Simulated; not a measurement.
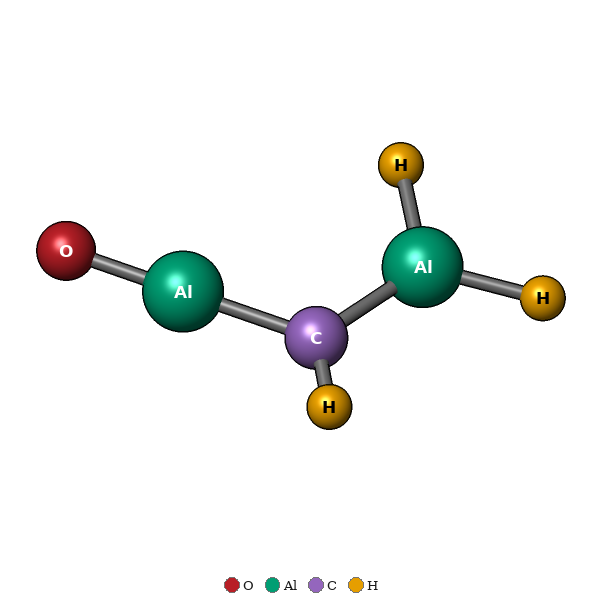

State: charge −1, singlet. Computed geometry: PBE0-D4/def2-TZVPD optimisation. No frequency run is at hand to confirm it as a minimum. Level of theory: RKS B3LYP-D4/def2-TZVPPD.

Q: Give the dispersion correction at this level.

A: −27.2 kJ/mol.

A run of the B3LYP-D4/def2-TZVPPD calculation behind this (7 atoms in its input) needed 4.2 s of wall time on 2 threads of Arm Neoverse V2. The host was shared with other jobs. The program was a development build.
